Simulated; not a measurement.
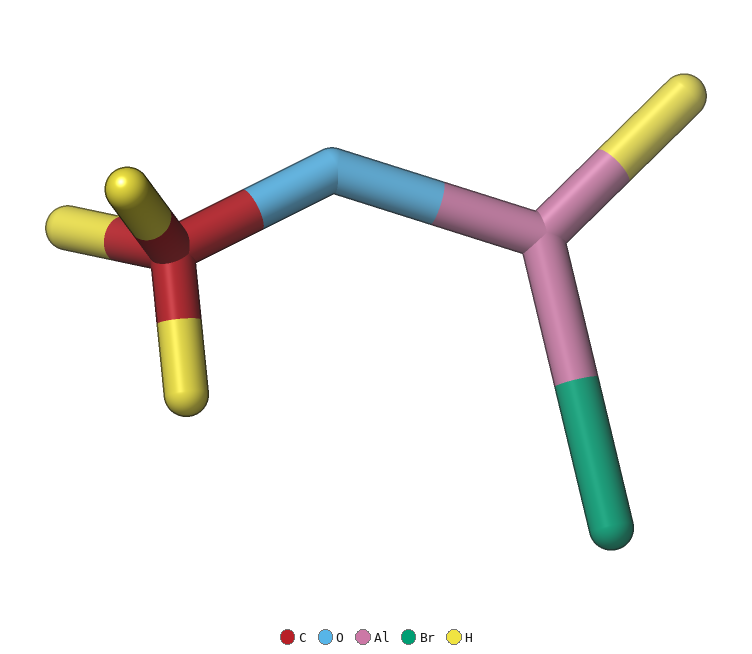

The structure as it stands in the input.

Input:

```yaml
crystal:
  periodic: [false, false, false]
  atoms:
    - {symbol: C, position_ang: [-0.838008, 0.779690, 0.578975]}
    - {symbol: O, position_ang: [0.367951, 0.069363, 0.585206]}
    - {symbol: Al, position_ang: [1.198346, -0.931740, -0.465722]}
    - {symbol: Br, position_ang: [0.293607, -1.375805, -2.484654]}
    - {symbol: H, position_ang: [-1.478457, 0.431040, 1.394766]}
    - {symbol: H, position_ang: [-0.641560, 1.844974, 0.733040]}
    - {symbol: H, position_ang: [-1.384741, 0.662127, -0.363340]}
    - {symbol: H, position_ang: [2.574962, -1.536750, -0.033971]}
basis:
  gaussian: {orbitals: def2-SVP}
hamiltonian: {xc: {name: PBE}, dispersion: d3bj}
md: {timestep: 1 fs, n_steps: 30, ensemble: nve, temperature: 300, initial_velocities: maxwell_boltzmann, seed: 709}
```

It was started with:

```sh
dft run in.yaml --threads 4 --pin off --events-out ev --progress --plain --max-ram 10444MiB
```

What the program printed (its end):

```
mean field -79764.05191955 eV, -2931.2748420272 hartree, gradient 2.2e-5 eV, S^2 0.000000; 1 other end points of the search recorded, 0 dependent functions left out
the calculation of the forces begins
reference -79764.05195711 eV, -2931.2748434075 hartree; 33, 33 occupied and 65, 65 virtual orbitals, 1071 factors
md step    30: t =    30.00 fs  T =   123.2 K  F+E_penalty+E_count = -79764.19357296 eV  E_kin = 0.095523 eV  conserved = -79764.09804994 eV  (28 SCF iters, 3 dispersion substeps)
Total energy: -79764.19361052 eV, -2931.2800490742 hartree
Atom 0 at    -0.825505     0.854522     0.609769 Å, force     0.828898     1.729185    -0.556508 eV/Å
Atom 1 at     0.300325    -0.004598     0.664943 Å, force    -0.308177     0.532739    -0.155641 eV/Å
Atom 2 at     1.258073    -0.889613    -0.442697 Å, force    -0.898810     0.024660    -0.734561 eV/Å
Atom 3 at     0.283202    -1.395492    -2.512039 Å, force     0.371616     0.168820     0.659436 eV/Å
Atom 4 at    -1.659518     0.449328     1.178863 Å, force    -0.423302    -0.174819     0.666150 eV/Å
Atom 5 at    -0.575280     1.951067     0.950231 Å, force    -0.170894    -1.651923     0.048290 eV/Å
Atom 6 at    -1.236003     1.057883    -0.414669 Å, force     0.268111    -0.495169    -0.059497 eV/Å
Atom 7 at     2.691470    -1.341694    -0.061974 Å, force     0.332558    -0.133493     0.132330 eV/Å
Dipole moment:    -0.027032     0.171941     0.173257 e Å
```

Self-consistency was reached.

The run behind this (8 atoms in its input) took 27 s on 4 threads of Arm Neoverse V2. The host was shared, so the time is rough. The program was a development build.
